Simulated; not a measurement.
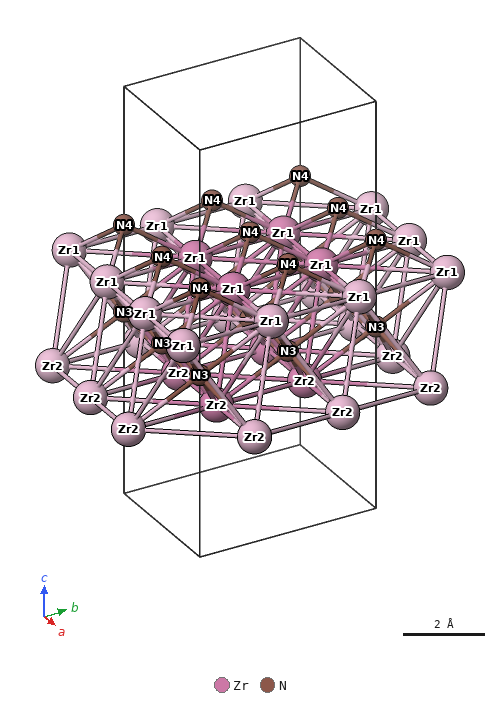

*The structure (ball-and-stick view of the 2 × 2 repeat of the cell, with the vacuum cut short, seen slightly off an axis; neighbours outside the cell are drawn fainter; atoms are numbered from 1 in the order of the input).*

## Single-point calculation, with input and output: ZrN (part 1 of 3)

System: ZrN (slab, 4 atoms in the cell).
Method: DFT, PBE, dispersion d3bj, plane waves, PAW, PAW set soft_1, Ueff = 1 eV on Zr d, spin-polarised.

Figures and captions count atoms from 1; the log counts them from 0 in places.

The input:
```yaml
crystal:
  lattice:
    - [3.2174032546, 0.0, 0.0]
    - [-1.6087016273, 2.7863529527, 0.0]
    - [0.0, 0.0, 17.9955028745]
  atoms:
    - { symbol: Zr, position: [0.3333333333, 0.6666666667, 0.360951451], spin: 0.2 }
    - { symbol: Zr, position: [0.6666666667, 0.3333333333, 0.2222777562], spin: 0.2 }
    - { symbol: "N", position: [0.0, 0.0, 0.2916146036], spin: 0.2 }
    - { symbol: "N", position: [1.0, 1.0, 0.4158754492], spin: 0.2 }
basis:
  ecutwfc: 420
  precision: f64
kpoints:
  mp_grid: { grid: [9, 9, 1] }
hamiltonian:
  xc: pbe
  pseudopotentials: { kind: paw, paw: { folder: soft_1 } }
  dispersion: d3bj
  hubbard: { sites: [{ species: Zr, l: d, u_eff: 1.0 }], double_counting: fll }
scf:
  occupations: { method: gaussian, width: 0.1 }
  eigensolver: { kind: davidson }
output:
  forces: true
  eigenvalues: true
magnetization:
  spin_polarized: true
efield:
  axis: 3
  dipole_correction: true
  ramp_width: 0.04
```

Machine: 1 thread of Intel Xeon (Sapphire Rapids), 64 GiB of memory available, shared host.

Launch command:
```bash
dft run input.yaml --threads 1 --pin off --max-ram 3072MiB --backend cpu --events-out ev --progress --plain --runs-dir out
```

Log:
```
Zr: projections on atomic orbitals take those of the free atom [Ar 3d10] 4s2 4p6 4d2 5s2, of charge +0.00 (hamiltonian.pseudopotentials.projection_atoms); the dataset's partial waves leave at most 4.1e-6 of an orbital's norm unspanned inside its sphere
N: projections on atomic orbitals take those of the free atom [He] 2s2 2p3, of charge +0.00 (hamiltonian.pseudopotentials.projection_atoms); the dataset's partial waves leave at most 9.7e-9 of an orbital's norm unspanned inside its sphere
Engine: dft, x86_64-unknown-linux-gnu
Pseudopotentials: kind: paw
Pseudopotential: Zr, paw, valence charge 12, recommended cutoff 420 eV (normal), [file]
Pseudopotential: N, paw, valence charge 5, recommended cutoff 420 eV (normal), [file]
Functional definition: PBE
  parameter kappa = 0.804
  parameter beta = 0.06672455060314922
  exchange = pbe_x(kappa = kappa, mu = beta*pi^2/3)
  correlation = pbe_c(beta = beta)
davidson cushion auto → on  (block headroom 4 < Hubbard manifold empty extent 8; pin scf.eigensolver.cushion to override)
Crystal: 4 atoms, lattice volume = 161.326 Å³
Basis set: ecut = 420 eV, 3217 PW (Γ), exchange–correlation on 48×48×250 points (8 copies of the dense FFT grid, shifted against one another)
Bands: 22, of which v1, the nominal top of the filled ones, is band 17 counted from 1 (16 counted from 0)
Symmetry: 6 space group operations
k-points: 12 of 81 (time reversal used)
Non-local potential: Zr, projectors of the file, l = 0: 3, l = 1: 2, l = 2: 2, l = 3: 1
Non-local potential: N, projectors of the file, l = 0: 2, l = 1: 2, l = 2: 1
PAW form: soft (Blöchl's): semilocal exchange-correlation on the pseudo side does not see the compensation charge
PAW one-centre angular grid: Zr, 590 points (default); XC on 64 Gauss nodes
PAW one-centre angular grid: N, 110 points (default); XC on 64 Gauss nodes
Initial density: superposition of atomic densities (neutral atoms: chi_scale 0, normalization atom)
Starting moments: Σ|m| = 0.8 μB on 4 of 4 sites
Initial wavefunctions: pseudopotential atomic-orbital guess
Functional: x = pbe(κ = 0.804, μ = 0.2195149727645171), c = pbe(β = 0.06672455060314922)
```

The run behind this (4 atoms in its input) took 70 s (wall time) on one thread of Intel Xeon Platinum 8488C (Sapphire Rapids). The machine was shared with other jobs. The program was a development build.
